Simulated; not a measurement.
**Molecular dynamics of CH4BFN2 (part 1 of 4)**

The run: molecular dynamics of CH4BFN2. Method and program: RKS PBE-D4/def2-SVP.

It belongs to a series of runs on one base structure; here: dynamics from the highest image of the converged band.

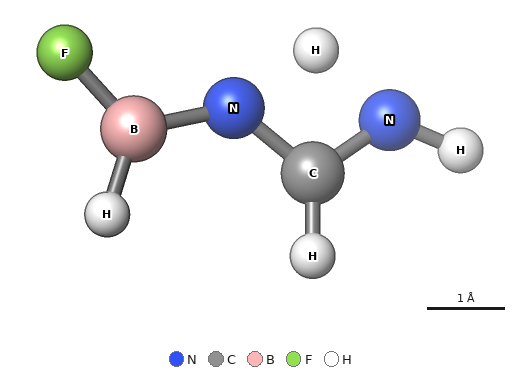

*The starting structure (ball-and-stick view, seen at a tilt).*

## The input
```yaml
crystal:
  periodic: [false, false, false]
  atoms:
    - { symbol: "N", position_ang: [-1.449922, 0.104568, 1.090948] }
    - { symbol: C, position_ang: [-0.494432, -0.512005, 0.433268] }
    - { symbol: "N", position_ang: [0.208708, 0.433046, -0.209858] }
    - { symbol: B, position_ang: [1.342925, 0.270617, -1.040145] }
    - { symbol: F, position_ang: [1.914597, 1.351067, -1.594149] }
    - { symbol: H, position_ang: [-0.816046, 1.10485, 0.494442] }
    - { symbol: H, position_ang: [-2.146865, -0.370064, 1.674736] }
    - { symbol: H, position_ang: [-0.301204, -1.602656, 0.410165] }
    - { symbol: H, position_ang: [1.83074, -0.825724, -1.276407] }
basis:
  gaussian: { orbitals: def2-SVP }
hamiltonian:
  xc: pbe
  dispersion: d4
md:
  timestep: 0.5
  n_steps: 200
  ensemble: nve
  temperature: 300.0
  initial_velocities: maxwell_boltzmann
  seed: 9052
```

Machine: 2 threads of Intel Xeon @ 2.90GHz (Ice Lake), 16 GiB of memory available, shared host.

Command:
```bash
dft run input.yaml --threads 2 --pin off --max-ram 3072MiB --backend cpu --events-out ev --progress --plain --runs-dir out
```

## What the program printed
```
Engine: dft, x86_64-unknown-linux-gnu
Functional definition: PBE
  parameter kappa = 0.804
  parameter beta = 0.06672455060314922
  exchange = pbe_x(kappa = kappa, mu = beta*pi^2/3)
  correlation = pbe_c(beta = beta)
1036 factors; their error is unknown
mean field evaluation 1: about -7453.3473 eV, gradient 6.3e1 eV
mean field evaluation 2: about -7431.2174 eV, gradient 1.1e2 eV
mean field evaluation 4: about -7461.7666 eV, gradient 7.9e0 eV
mean field evaluation 8: about -7461.8708 eV, gradient 5.9e-2 eV
mean field evaluation 16: about -7461.8148 eV, gradient 8.7e-5 eV
mean field -7461.81480048 eV, -274.2166361181 hartree, gradient 1.4e-5 eV, S^2 0.000000; 0 other end points of the search recorded, 0 dependent functions left out
the calculation of the forces begins
reference -7461.81483373 eV, -274.2166373397 hartree; 19, 19 occupied and 71, 71 virtual orbitals, 1036 factors
md step     0: t =     0.00 fs  T =   300.0 K  F+E_penalty+E_count = -7461.95248262 eV  E_kin = 0.271446 eV  conserved = -7461.68103662 eV  (29 SCF iters)
these checks for a lower state are left out or cut short: starts, cluster_reference, orbital_swaps, neighbouring_geometries, increment
1036 factors; their error is unknown
mean field -7461.80710641 eV, -274.2163533661 hartree, gradient 1.5e-5 eV, S^2 0.000000; 0 other end points of the search recorded, 0 dependent functions left out
the calculation of the forces begins
reference -7461.80713964 eV, -274.2163545872 hartree; 19, 19 occupied and 71, 71 virtual orbitals, 1036 factors
md step     1: t =     0.50 fs  T =   291.7 K  F+E_penalty+E_count = -7461.94480347 eV  E_kin = 0.263959 eV  conserved = -7461.68084487 eV  (33 SCF iters, 3 dispersion substeps)
[... from here on the SCF iterations and repeated set-up lines of each step are left out, up to the last step ...]
md step     2: t =     1.00 fs  T =   269.1 K  F+E_penalty+E_count = -7461.92401029 eV  E_kin = 0.243505 eV  conserved = -7461.68050501 eV  (33 SCF iters, 3 dispersion substeps)
md step     3: t =     1.50 fs  T =   237.7 K  F+E_penalty+E_count = -7461.89524018 eV  E_kin = 0.215118 eV  conserved = -7461.68012199 eV  (32 SCF iters, 3 dispersion substeps)
md step     4: t =     2.00 fs  T =   204.1 K  F+E_penalty+E_count = -7461.86445286 eV  E_kin = 0.184677 eV  conserved = -7461.67977606 eV  (33 SCF iters, 3 dispersion substeps)
md step     5: t =     2.50 fs  T =   174.2 K  F+E_penalty+E_count = -7461.83711701 eV  E_kin = 0.157598 eV  conserved = -7461.67951898 eV  (33 SCF iters, 3 dispersion substeps)
md step     6: t =     3.00 fs  T =   152.5 K  F+E_penalty+E_count = -7461.81733405 eV  E_kin = 0.137954 eV  conserved = -7461.67938000 eV  (33 SCF iters, 3 dispersion substeps)
md step     7: t =     3.50 fs  T =   141.4 K  F+E_penalty+E_count = -7461.80733453 eV  E_kin = 0.127963 eV  conserved = -7461.67937187 eV  (33 SCF iters, 3 dispersion substeps)
md step     8: t =     4.00 fs  T =   141.2 K  F+E_penalty+E_count = -7461.80726451 eV  E_kin = 0.127772 eV  conserved = -7461.67949288 eV  (33 SCF iters, 3 dispersion substeps)
md step     9: t =     4.50 fs  T =   149.8 K  F+E_penalty+E_count = -7461.81523727 eV  E_kin = 0.135515 eV  conserved = -7461.67972233 eV  (33 SCF iters, 3 dispersion substeps)
md step    10: t =     5.00 fs  T =   163.2 K  F+E_penalty+E_count = -7461.82771738 eV  E_kin = 0.147707 eV  conserved = -7461.68001074 eV  (33 SCF iters, 3 dispersion substeps)
md step    11: t =     5.50 fs  T =   176.9 K  F+E_penalty+E_count = -7461.84036938 eV  E_kin = 0.160099 eV  conserved = -7461.68027023 eV  (33 SCF iters, 3 dispersion substeps)
md step    12: t =     6.00 fs  T =   186.9 K  F+E_penalty+E_count = -7461.84946597 eV  E_kin = 0.169082 eV  conserved = -7461.68038430 eV  (33 SCF iters, 3 dispersion substeps)
md step    13: t =     6.50 fs  T =   191.7 K  F+E_penalty+E_count = -7461.85367891 eV  E_kin = 0.173431 eV  conserved = -7461.68024816 eV  (33 SCF iters, 3 dispersion substeps)
md step    14: t =     7.00 fs  T =   194.2 K  F+E_penalty+E_count = -7461.85558878 eV  E_kin = 0.175745 eV  conserved = -7461.67984383 eV  (33 SCF iters, 3 dispersion substeps)
md step    15: t =     7.50 fs  T =   201.7 K  F+E_penalty+E_count = -7461.86179701 eV  E_kin = 0.182491 eV  conserved = -7461.67930571 eV  (32 SCF iters, 3 dispersion substeps)
md step    16: t =     8.00 fs  T =   223.1 K  F+E_penalty+E_count = -7461.88077496 eV  E_kin = 0.201884 eV  conserved = -7461.67889134 eV  (33 SCF iters, 3 dispersion substeps)
md step    17: t =     8.50 fs  T =   265.4 K  F+E_penalty+E_count = -7461.91898989 eV  E_kin = 0.240161 eV  conserved = -7461.67882863 eV  (51 SCF iters, 3 dispersion substeps)
md step    18: t =     9.00 fs  T =   329.8 K  F+E_penalty+E_count = -7461.97756261 eV  E_kin = 0.298412 eV  conserved = -7461.67915038 eV  (33 SCF iters, 3 dispersion substeps)
md step    19: t =     9.50 fs  T =   411.3 K  F+E_penalty+E_count = -7462.05180180 eV  E_kin = 0.372116 eV  conserved = -7461.67968579 eV  (33 SCF iters, 3 dispersion substeps)
md step    20: t =    10.00 fs  T =   501.2 K  F+E_penalty+E_count = -7462.13375483 eV  E_kin = 0.453540 eV  conserved = -7461.68021504 eV  (33 SCF iters, 3 dispersion substeps)
md step    21: t =    10.50 fs  T =   591.2 K  F+E_penalty+E_count = -7462.21557804 eV  E_kin = 0.534952 eV  conserved = -7461.68062645 eV  (32 SCF iters, 3 dispersion substeps)
md step    22: t =    11.00 fs  T =   674.7 K  F+E_penalty+E_count = -7462.29144193 eV  E_kin = 0.610513 eV  conserved = -7461.68092934 eV  (32 SCF iters, 3 dispersion substeps)
md step    23: t =    11.50 fs  T =   747.6 K  F+E_penalty+E_count = -7462.35763030 eV  E_kin = 0.676485 eV  conserved = -7461.68114505 eV  (32 SCF iters, 3 dispersion substeps)
md step    24: t =    12.00 fs  T =   808.0 K  F+E_penalty+E_count = -7462.41228874 eV  E_kin = 0.731096 eV  conserved = -7461.68119279 eV  (32 SCF iters, 3 dispersion substeps)
md step    25: t =    12.50 fs  T =   857.0 K  F+E_penalty+E_count = -7462.45635248 eV  E_kin = 0.775431 eV  conserved = -7461.68092188 eV  (32 SCF iters, 3 dispersion substeps)
md step    26: t =    13.00 fs  T =   900.5 K  F+E_penalty+E_count = -7462.49514835 eV  E_kin = 0.814794 eV  conserved = -7461.68035390 eV  (32 SCF iters, 3 dispersion substeps)
md step    27: t =    13.50 fs  T =   947.8 K  F+E_penalty+E_count = -7462.53751887 eV  E_kin = 0.857626 eV  conserved = -7461.67989272 eV  (31 SCF iters, 3 dispersion substeps)
md step    28: t =    14.00 fs  T =  1005.7 K  F+E_penalty+E_count = -7462.59002653 eV  E_kin = 0.909934 eV  conserved = -7461.68009274 eV  (31 SCF iters, 3 dispersion substeps)
md step    29: t =    14.50 fs  T =  1070.5 K  F+E_penalty+E_count = -7462.64969501 eV  E_kin = 0.968649 eV  conserved = -7461.68104601 eV  (31 SCF iters, 3 dispersion substeps)
md step    30: t =    15.00 fs  T =  1128.4 K  F+E_penalty+E_count = -7462.70320400 eV  E_kin = 1.021018 eV  conserved = -7461.68218635 eV  (32 SCF iters, 3 dispersion substeps)
md step    31: t =    15.50 fs  T =  1162.6 K  F+E_penalty+E_count = -7462.73475806 eV  E_kin = 1.051904 eV  conserved = -7461.68285395 eV  (31 SCF iters, 3 dispersion substeps)
md step    32: t =    16.00 fs  T =  1163.2 K  F+E_penalty+E_count = -7462.73533732 eV  E_kin = 1.052523 eV  conserved = -7461.68281395 eV  (32 SCF iters, 3 dispersion substeps)
md step    33: t =    16.50 fs  T =  1131.7 K  F+E_penalty+E_count = -7462.70620185 eV  E_kin = 1.023955 eV  conserved = -7461.68224666 eV  (33 SCF iters, 3 dispersion substeps)
md step    34: t =    17.00 fs  T =  1077.7 K  F+E_penalty+E_count = -7462.65653914 eV  E_kin = 0.975095 eV  conserved = -7461.68144367 eV  (33 SCF iters, 3 dispersion substeps)
md step    35: t =    17.50 fs  T =  1015.3 K  F+E_penalty+E_count = -7462.59926811 eV  E_kin = 0.918657 eV  conserved = -7461.68061131 eV  (33 SCF iters, 3 dispersion substeps)
md step    36: t =    18.00 fs  T =   959.3 K  F+E_penalty+E_count = -7462.54782274 eV  E_kin = 0.867951 eV  conserved = -7461.67987156 eV  (33 SCF iters, 3 dispersion substeps)
md step    37: t =    18.50 fs  T =   922.6 K  F+E_penalty+E_count = -7462.51408433 eV  E_kin = 0.834749 eV  conserved = -7461.67933576 eV  (33 SCF iters, 3 dispersion substeps)
md step    38: t =    19.00 fs  T =   914.4 K  F+E_penalty+E_count = -7462.50651403 eV  E_kin = 0.827371 eV  conserved = -7461.67914290 eV  (33 SCF iters, 3 dispersion substeps)
md step    39: t =    19.50 fs  T =   937.8 K  F+E_penalty+E_count = -7462.52799884 eV  E_kin = 0.848578 eV  conserved = -7461.67942123 eV  (33 SCF iters, 3 dispersion substeps)
md step    40: t =    20.00 fs  T =   987.8 K  F+E_penalty+E_count = -7462.57399712 eV  E_kin = 0.893791 eV  conserved = -7461.68020628 eV  (32 SCF iters, 3 dispersion substeps)
md step    41: t =    20.50 fs  T =  1050.8 K  F+E_penalty+E_count = -7462.63220278 eV  E_kin = 0.950827 eV  conserved = -7461.68137598 eV  (32 SCF iters, 3 dispersion substeps)
md step    42: t =    21.00 fs  T =  1107.5 K  F+E_penalty+E_count = -7462.68473194 eV  E_kin = 1.002113 eV  conserved = -7461.68261900 eV  (32 SCF iters, 3 dispersion substeps)
md step    43: t =    21.50 fs  T =  1138.2 K  F+E_penalty+E_count = -7462.71331036 eV  E_kin = 1.029887 eV  conserved = -7461.68342316 eV  (32 SCF iters, 3 dispersion substeps)
md step    44: t =    22.00 fs  T =  1132.0 K  F+E_penalty+E_count = -7462.70741390 eV  E_kin = 1.024245 eV  conserved = -7461.68316880 eV  (32 SCF iters, 3 dispersion substeps)
md step    45: t =    22.50 fs  T =  1096.2 K  F+E_penalty+E_count = -7462.67337918 eV  E_kin = 0.991825 eV  conserved = -7461.68155379 eV  (31 SCF iters, 3 dispersion substeps)
md step    46: t =    23.00 fs  T =  1059.3 K  F+E_penalty+E_count = -7462.63773749 eV  E_kin = 0.958457 eV  conserved = -7461.67928038 eV  (31 SCF iters, 3 dispersion substeps)
md step    47: t =    23.50 fs  T =  1058.2 K  F+E_penalty+E_count = -7462.63550796 eV  E_kin = 0.957483 eV  conserved = -7461.67802449 eV  (31 SCF iters, 3 dispersion substeps)
md step    48: t =    24.00 fs  T =  1112.5 K  F+E_penalty+E_count = -7462.68552366 eV  E_kin = 1.006620 eV  conserved = -7461.67890323 eV  (31 SCF iters, 3 dispersion substeps)
md step    49: t =    24.50 fs  T =  1208.5 K  F+E_penalty+E_count = -7462.77460553 eV  E_kin = 1.093452 eV  conserved = -7461.68115349 eV  (29 SCF iters, 3 dispersion substeps)
md step    50: t =    25.00 fs  T =  1309.8 K  F+E_penalty+E_count = -7462.86824060 eV  E_kin = 1.185163 eV  conserved = -7461.68307795 eV  (32 SCF iters, 3 dispersion substeps)
md step    51: t =    25.50 fs  T =  1383.0 K  F+E_penalty+E_count = -7462.93516852 eV  E_kin = 1.251401 eV  conserved = -7461.68376752 eV  (32 SCF iters, 3 dispersion substeps)
md step    52: t =    26.00 fs  T =  1413.0 K  F+E_penalty+E_count = -7462.96191273 eV  E_kin = 1.278504 eV  conserved = -7461.68340876 eV  (32 SCF iters, 3 dispersion substeps)
md step    53: t =    26.50 fs  T =  1402.3 K  F+E_penalty+E_count = -7462.95140530 eV  E_kin = 1.268823 eV  conserved = -7461.68258276 eV  (31 SCF iters, 3 dispersion substeps)
md step    54: t =    27.00 fs  T =  1362.8 K  F+E_penalty+E_count = -7462.91479856 eV  E_kin = 1.233069 eV  conserved = -7461.68173004 eV  (32 SCF iters, 3 dispersion substeps)
md step    55: t =    27.50 fs  T =  1308.0 K  F+E_penalty+E_count = -7462.86458276 eV  E_kin = 1.183537 eV  conserved = -7461.68104557 eV  (31 SCF iters, 3 dispersion substeps)
md step    56: t =    28.00 fs  T =  1249.5 K  F+E_penalty+E_count = -7462.81115524 eV  E_kin = 1.130581 eV  conserved = -7461.68057434 eV  (32 SCF iters, 3 dispersion substeps)
md step    57: t =    28.50 fs  T =  1195.2 K  F+E_penalty+E_count = -7462.76175697 eV  E_kin = 1.081442 eV  conserved = -7461.68031546 eV  (32 SCF iters, 3 dispersion substeps)
md step    58: t =    29.00 fs  T =  1149.4 K  F+E_penalty+E_count = -7462.72026629 eV  E_kin = 1.039982 eV  conserved = -7461.68028447 eV  (32 SCF iters, 3 dispersion substeps)
md step    59: t =    29.50 fs  T =  1112.2 K  F+E_penalty+E_count = -7462.68690773 eV  E_kin = 1.006381 eV  conserved = -7461.68052706 eV  (32 SCF iters, 3 dispersion substeps)
md step    60: t =    30.00 fs  T =  1079.4 K  F+E_penalty+E_count = -7462.65769250 eV  E_kin = 0.976618 eV  conserved = -7461.68107441 eV  (32 SCF iters, 3 dispersion substeps)
md step    61: t =    30.50 fs  T =  1041.6 K  F+E_penalty+E_count = -7462.62427826 eV  E_kin = 0.942441 eV  conserved = -7461.68183690 eV  (32 SCF iters, 3 dispersion substeps)
md step    62: t =    31.00 fs  T =   987.3 K  F+E_penalty+E_count = -7462.57583254 eV  E_kin = 0.893366 eV  conserved = -7461.68246692 eV  (31 SCF iters, 3 dispersion substeps)
md step    63: t =    31.50 fs  T =   908.9 K  F+E_penalty+E_count = -7462.50471840 eV  E_kin = 0.822372 eV  conserved = -7461.68234592 eV  (32 SCF iters, 3 dispersion substeps)
md step    64: t =    32.00 fs  T =   811.9 K  F+E_penalty+E_count = -7462.41559347 eV  E_kin = 0.734610 eV  conserved = -7461.68098325 eV  (32 SCF iters, 3 dispersion substeps)
md step    65: t =    32.50 fs  T =   721.3 K  F+E_penalty+E_count = -7462.33150398 eV  E_kin = 0.652680 eV  conserved = -7461.67882353 eV  (32 SCF iters, 3 dispersion substeps)
md step    66: t =    33.00 fs  T =   672.4 K  F+E_penalty+E_count = -7462.28583530 eV  E_kin = 0.608363 eV  conserved = -7461.67747217 eV  (31 SCF iters, 3 dispersion substeps)
md step    67: t =    33.50 fs  T =   685.7 K  F+E_penalty+E_count = -7462.29865644 eV  E_kin = 0.620415 eV  conserved = -7461.67824126 eV  (32 SCF iters, 3 dispersion substeps)
md step    68: t =    34.00 fs  T =   749.1 K  F+E_penalty+E_count = -7462.35836049 eV  E_kin = 0.677834 eV  conserved = -7461.68052623 eV  (30 SCF iters, 3 dispersion substeps)
md step    69: t =    34.50 fs  T =   826.3 K  F+E_penalty+E_count = -7462.43018865 eV  E_kin = 0.747640 eV  conserved = -7461.68254908 eV  (32 SCF iters, 3 dispersion substeps)
md step    70: t =    35.00 fs  T =   882.5 K  F+E_penalty+E_count = -7462.48176258 eV  E_kin = 0.798496 eV  conserved = -7461.68326634 eV  (31 SCF iters, 3 dispersion substeps)
md step    71: t =    35.50 fs  T =   902.5 K  F+E_penalty+E_count = -7462.49942650 eV  E_kin = 0.816574 eV  conserved = -7461.68285227 eV  (31 SCF iters, 3 dispersion substeps)
md step    72: t =    36.00 fs  T =   889.9 K  F+E_penalty+E_count = -7462.48712330 eV  E_kin = 0.805165 eV  conserved = -7461.68195814 eV  (31 SCF iters, 3 dispersion substeps)
md step    73: t =    36.50 fs  T =   857.8 K  F+E_penalty+E_count = -7462.45725745 eV  E_kin = 0.776173 eV  conserved = -7461.68108396 eV  (32 SCF iters, 3 dispersion substeps)
md step    74: t =    37.00 fs  T =   820.6 K  F+E_penalty+E_count = -7462.42291851 eV  E_kin = 0.742474 eV  conserved = -7461.68044414 eV  (32 SCF iters, 3 dispersion substeps)
md step    75: t =    37.50 fs  T =   789.1 K  F+E_penalty+E_count = -7462.39411105 eV  E_kin = 0.714036 eV  conserved = -7461.68007456 eV  (32 SCF iters, 3 dispersion substeps)
md step    76: t =    38.00 fs  T =   770.1 K  F+E_penalty+E_count = -7462.37678576 eV  E_kin = 0.696834 eV  conserved = -7461.67995201 eV  (32 SCF iters, 3 dispersion substeps)
md step    77: t =    38.50 fs  T =   765.8 K  F+E_penalty+E_count = -7462.37295431 eV  E_kin = 0.692894 eV  conserved = -7461.68006004 eV  (31 SCF iters, 3 dispersion substeps)
md step    78: t =    39.00 fs  T =   774.2 K  F+E_penalty+E_count = -7462.38087087 eV  E_kin = 0.700467 eV  conserved = -7461.68040400 eV  (31 SCF iters, 3 dispersion substeps)
md step    79: t =    39.50 fs  T =   789.2 K  F+E_penalty+E_count = -7462.39503085 eV  E_kin = 0.714044 eV  conserved = -7461.68098719 eV  (31 SCF iters, 3 dispersion substeps)
md step    80: t =    40.00 fs  T =   800.8 K  F+E_penalty+E_count = -7462.40635378 eV  E_kin = 0.724606 eV  conserved = -7461.68174809 eV  (31 SCF iters, 3 dispersion substeps)
md step    81: t =    40.50 fs  T =   796.9 K  F+E_penalty+E_count = -7462.40349515 eV  E_kin = 0.721028 eV  conserved = -7461.68246684 eV  (31 SCF iters, 3 dispersion substeps)
md step    82: t =    41.00 fs  T =   766.9 K  F+E_penalty+E_count = -7462.37661534 eV  E_kin = 0.693918 eV  conserved = -7461.68269746 eV  (32 SCF iters, 3 dispersion substeps)
md step    83: t =    41.50 fs  T =   709.9 K  F+E_penalty+E_count = -7462.32427992 eV  E_kin = 0.642373 eV  conserved = -7461.68190681 eV  (32 SCF iters, 3 dispersion substeps)
md step    84: t =    42.00 fs  T =   642.0 K  F+E_penalty+E_count = -7462.26091246 eV  E_kin = 0.580914 eV  conserved = -7461.67999829 eV  (32 SCF iters, 3 dispersion substeps)
md step    85: t =    42.50 fs  T =   595.8 K  F+E_penalty+E_count = -7462.21698423 eV  E_kin = 0.539081 eV  conserved = -7461.67790285 eV  (32 SCF iters, 3 dispersion substeps)
md step    86: t =    43.00 fs  T =   604.8 K  F+E_penalty+E_count = -7462.22438598 eV  E_kin = 0.547194 eV  conserved = -7461.67719238 eV  (31 SCF iters, 3 dispersion substeps)
md step    87: t =    43.50 fs  T =   679.9 K  F+E_penalty+E_count = -7462.29368388 eV  E_kin = 0.615170 eV  conserved = -7461.67851347 eV  (31 SCF iters, 3 dispersion substeps)
md step    88: t =    44.00 fs  T =   800.3 K  F+E_penalty+E_count = -7462.40498455 eV  E_kin = 0.724154 eV  conserved = -7461.68083024 eV  (28 SCF iters, 3 dispersion substeps)
md step    89: t =    44.50 fs  T =   928.3 K  F+E_penalty+E_count = -7462.52254141 eV  E_kin = 0.839907 eV  conserved = -7461.68263474 eV  (32 SCF iters, 3 dispersion substeps)
md step    90: t =    45.00 fs  T =  1031.9 K  F+E_penalty+E_count = -7462.61692525 eV  E_kin = 0.933644 eV  conserved = -7461.68328099 eV  (32 SCF iters, 3 dispersion substeps)
md step    91: t =    45.50 fs  T =  1097.2 K  F+E_penalty+E_count = -7462.67576177 eV  E_kin = 0.992761 eV  conserved = -7461.68300032 eV  (31 SCF iters, 3 dispersion substeps)
md step    92: t =    46.00 fs  T =  1126.3 K  F+E_penalty+E_count = -7462.70142024 eV  E_kin = 1.019138 eV  conserved = -7461.68228222 eV  (31 SCF iters, 3 dispersion substeps)
md step    93: t =    46.50 fs  T =  1130.0 K  F+E_penalty+E_count = -7462.70396879 eV  E_kin = 1.022477 eV  conserved = -7461.68149159 eV  (31 SCF iters, 3 dispersion substeps)
md step    94: t =    47.00 fs  T =  1121.3 K  F+E_penalty+E_count = -7462.69538016 eV  E_kin = 1.014565 eV  conserved = -7461.68081529 eV  (32 SCF iters, 3 dispersion substeps)
md step    95: t =    47.50 fs  T =  1111.7 K  F+E_penalty+E_count = -7462.68626428 eV  E_kin = 1.005929 eV  conserved = -7461.68033534 eV  (31 SCF iters, 3 dispersion substeps)
md step    96: t =    48.00 fs  T =  1109.8 K  F+E_penalty+E_count = -7462.68426263 eV  E_kin = 1.004163 eV  conserved = -7461.68009966 eV  (32 SCF iters, 3 dispersion substeps)
md step    97: t =    48.50 fs  T =  1119.5 K  F+E_penalty+E_count = -7462.69310947 eV  E_kin = 1.012956 eV  conserved = -7461.68015396 eV  (32 SCF iters, 3 dispersion substeps)
md step    98: t =    49.00 fs  T =  1139.8 K  F+E_penalty+E_count = -7462.71188016 eV  E_kin = 1.031344 eV  conserved = -7461.68053661 eV  (31 SCF iters, 3 dispersion substeps)
md step    99: t =    49.50 fs  T =  1164.1 K  F+E_penalty+E_count = -7462.73450983 eV  E_kin = 1.053273 eV  conserved = -7461.68123725 eV  (32 SCF iters, 3 dispersion substeps)
md step   100: t =    50.00 fs  T =  1180.5 K  F+E_penalty+E_count = -7462.75022549 eV  E_kin = 1.068109 eV  conserved = -7461.68211638 eV  (31 SCF iters, 3 dispersion substeps)
```

Timing: the PBE-D4/def2-SVP dynamics run behind this (9 atoms in its input) took 3.3 min (wall time) on 2 threads of Intel Xeon Platinum 8375C (Ice Lake). The machine was shared with other jobs. The program was a development build.
